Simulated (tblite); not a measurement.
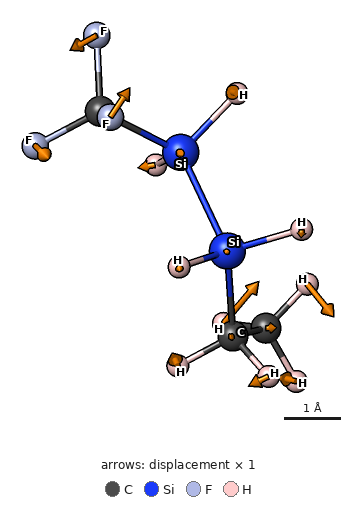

This is a relaxation of C₃H₉F₃Si₂. The starting structure is drawn; orange arrows show the displacements, at their true length. The two geometries are superimposed by the best rigid fit.

The picture is a ball-and-stick view, seen from a free direction.

Method: GFN2-xTB geometry optimisation, gas phase (tblite 0.8.0). 

Question: Which element moves most?

Answer: Hydrogen: up to 1.05 Å, against 0.76 Å for fluorine.

Question: Describe the change and its energy.

Answer: The atom that moves furthest after the best rigid fit is an H atom (1.05 Å). By element the largest moves are H 1.05 Å, F 0.76 Å, C 0.23 Å, Si 0.16 Å. Some distances before and after: Si–Si 2.209 → 2.325 Å, C–Si 1.840 → 1.908 Å, C–Si 1.884 → 1.948 Å, C–H 1.133 → 1.092 Å. Among the angles between lasting bonds that change: Si–Si–H 109.1° → 119.4°, C–Si–Si 116.3° → 108.3°, Si–Si–C 112.4° → 105.4°. Among other motions, groups turn about C–C by about 30°, C–Si by about 25°. After 118 geometry steps the energy has fallen by 15.4 kcal/mol. Cost: 0.93 s on 1 thread of Arm Neoverse V1 (shared host).
